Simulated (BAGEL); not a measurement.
**HF/3-21G (density fitting with qzvpp-jkfit) run of BSiH5 (SMILES B[SiH3])**

What is the vertical singlet–triplet gap of BSiH5 at HF/3-21G (density fitting with qzvpp-jkfit)? 

Program for the calculation: BAGEL 1.2.2.

20 further runs of the same task are left out: 20 set aside as unsound or not needed.

### Step 1. The structure to begin with

BSiH5: 7 atoms, total charge 0, spin state singlet. As SMILES, `B[SiH3]`. The shape is that of a PBE0-D4/def2-TZVP optimisation.

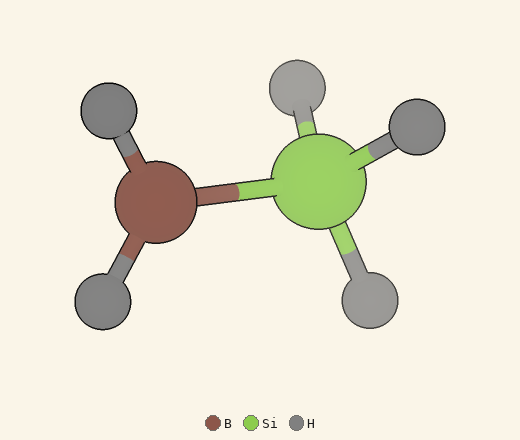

The structure, seen from a chosen angle (boron brown, silicon green, hydrogen grey).

### Step 2. The energy at HF/3-21G (density fitting with qzvpp-jkfit)

Input file hf.json:

```json
{ "bagel": [

{
  "title": "molecule",
  "basis": "3-21g",
  "df_basis": "qzvpp-jkfit",
  "angstrom": "true",
  "geometry": [
    { "atom": "B", "xyz": [      -0.043200,      -1.189000,       0.204300 ] },
    { "atom": "Si", "xyz": [       0.089100,       0.785300,      -0.148500 ] },
    { "atom": "H", "xyz": [      -1.126000,      -1.690600,       0.290100 ] },
    { "atom": "H", "xyz": [       0.906400,      -1.902500,       0.335400 ] },
    { "atom": "H", "xyz": [      -0.616000,       1.093400,      -1.427200 ] },
    { "atom": "H", "xyz": [      -0.623600,       1.516700,       0.939600 ] },
    { "atom": "H", "xyz": [       1.474500,       1.318800,      -0.239500 ] }
  ]
},

{ "title": "hf" },

{ "title": "print", "file": "orbitals.molden", "orbitals": "true" }

]}
```

On the command line:

```sh
BAGEL_NUM_THREADS=1 BAGEL hf.json > hf.out
```

Output:

```text
* using 1 threads per process

  ===============================================================
  ===============================================================

  *** Geometry ***

  { "atom" : "B", "xyz" : [     -0.081636,     -2.246884,      0.386071 ] },
  { "atom" : "Si", "xyz" : [      0.168375,      1.484002,     -0.280624 ] },
  { "atom" : "H", "xyz" : [     -2.127832,     -3.194771,      0.548210 ] },
  { "atom" : "H", "xyz" : [      1.712848,     -3.595204,      0.633814 ] },
  { "atom" : "H", "xyz" : [     -1.164071,      2.066227,     -2.697017 ] },
  { "atom" : "H", "xyz" : [     -1.178433,      2.866148,      1.775587 ] },
  { "atom" : "H", "xyz" : [      2.786401,      2.492171,     -0.452589 ] },

  Number of auxiliary basis functions:      293

  Since a DF basis is specified, we compute 2- and 3-index integrals:
    o Being stored without compression. Storage requirement is 0.002 GB

  Number of basis functions:       32
  Number of electrons      :       24

    * METHOD: MOLECULE                             0.10

  *** RHF ***

  === Nuclear Repulsion ===
    47.5644489367

      * DIIS with orbital gradients will be used.

  === RHF iteration (3-21g) ===
      0       -314.75658347          0.01258971           0.01
      1       -314.78109125          0.00327585           0.01
      2       -314.78292151          0.00033455           0.01
      3       -314.78294783          0.00009622           0.01
      4       -314.78295041          0.00001649           0.01
      5       -314.78295050          0.00000196           0.01
      6       -314.78295050          0.00000040           0.01
      7       -314.78295050          0.00000010           0.01
      8       -314.78295050          0.00000001           0.01
    * SCF iteration converged.

    * Permanent dipole moment:
           (   -0.011016,     0.179317,    -0.032214) a.u.

    * METHOD: HF                                   0.17

    * METHOD: PRINT                                0.00

  ===============================================================
```

Run time: 0.54 s. Hardware: 1 thread of Intel Xeon Platinum 8488C (Sapphire Rapids), shared host.

### Step 3. The triplet

Input file input.json:

```json
{ "bagel" : [

{
  "title" : "molecule",
  "basis" : "3-21g",
  "df_basis" : "qzvpp-jkfit",
  "angstrom" : "true",
  "geometry" : [
    { "atom" : "B", "xyz" : [      -0.043200,      -1.189000,       0.204300 ] },
    { "atom" : "Si", "xyz" : [       0.089100,       0.785300,      -0.148500 ] },
    { "atom" : "H", "xyz" : [      -1.126000,      -1.690600,       0.290100 ] },
    { "atom" : "H", "xyz" : [       0.906400,      -1.902500,       0.335400 ] },
    { "atom" : "H", "xyz" : [      -0.616000,       1.093400,      -1.427200 ] },
    { "atom" : "H", "xyz" : [      -0.623600,       1.516700,       0.939600 ] },
    { "atom" : "H", "xyz" : [       1.474500,       1.318800,      -0.239500 ] }
  ]
},

{ "title" : "uhf", "nopen" : 2 },

{ "title" : "print", "file" : "orbitals.molden", "orbitals" : "true" }

]}
```

On the command line:

```sh
BAGEL_NUM_THREADS=1 BAGEL input.json > input.out
```

Output:

```text
* using 1 threads per process

  ===============================================================
  ===============================================================

  *** Geometry ***

  { "atom" : "B", "xyz" : [     -0.081636,     -2.246884,      0.386071 ] },
  { "atom" : "Si", "xyz" : [      0.168375,      1.484002,     -0.280624 ] },
  { "atom" : "H", "xyz" : [     -2.127832,     -3.194771,      0.548210 ] },
  { "atom" : "H", "xyz" : [      1.712848,     -3.595204,      0.633814 ] },
  { "atom" : "H", "xyz" : [     -1.164071,      2.066227,     -2.697017 ] },
  { "atom" : "H", "xyz" : [     -1.178433,      2.866148,      1.775587 ] },
  { "atom" : "H", "xyz" : [      2.786401,      2.492171,     -0.452589 ] },

  Number of auxiliary basis functions:      293

  Since a DF basis is specified, we compute 2- and 3-index integrals:
    o Being stored without compression. Storage requirement is 0.002 GB

  Number of basis functions:       32
  Number of electrons      :       24

    * METHOD: MOLECULE                             0.06

  *** Open-shell HF ***

  === Nuclear Repulsion ===
    47.5644489367

      * DIIS with orbital gradients will be used.

  === UHF iteration (3-21g) ===
      0       -314.60538767          0.02756596           0.01
      1       -314.64197506          0.00793750           0.01
      2       -314.64535928          0.00290891           0.01
      3       -314.64611973          0.00095444           0.01
      4       -314.64625717          0.00043309           0.01
      5       -314.64631050          0.00015088           0.01
      6       -314.64631757          0.00004308           0.01
      7       -314.64631787          0.00002319           0.01
      8       -314.64631800          0.00001753           0.01
      9       -314.64631811          0.00000976           0.01
     10       -314.64631815          0.00000238           0.01
     11       -314.64631816          0.00000096           0.01
     12       -314.64631816          0.00000047           0.01
     13       -314.64631816          0.00000014           0.01
     14       -314.64631816          0.00000005           0.01
     15       -314.64631816          0.00000003           0.01
     16       -314.64631816          0.00000001           0.01
     17       -314.64631816          0.00000001           0.01
    * SCF iteration converged.

    * S^2 (UHF) is 2.0101

    * Permanent dipole moment:
           (   -0.118121,    -0.950499,     0.169621) a.u.

    * METHOD: UHF                                  0.25

    * METHOD: PRINT                                0.00

  ===============================================================
```

Wall time 0.59 s (1 thread of Intel Xeon Platinum 8488C (Sapphire Rapids), shared host).

### Step 4. Summary of results

At HF/3-21G (density fitting with qzvpp-jkfit):

| quantity | value |
| --- | --- |
| singlet: total energy | -314.78295 Eh |
| singlet: dipole moment | 0.46 D |
| singlet: HOMO energy | -11.44 eV |
| singlet: LUMO energy | 1.39 eV |
| singlet: HOMO–LUMO gap | 12.82 eV |
| triplet: total energy | -314.64632 Eh |
| triplet: dipole moment | 2.47 D |
| triplet: ⟨S²⟩ | 2.010 |
| vertical energy of the triplet above the singlet | 3.718 eV |

At this shape the triplet lies 3.72 eV (359 kJ/mol) above the singlet.
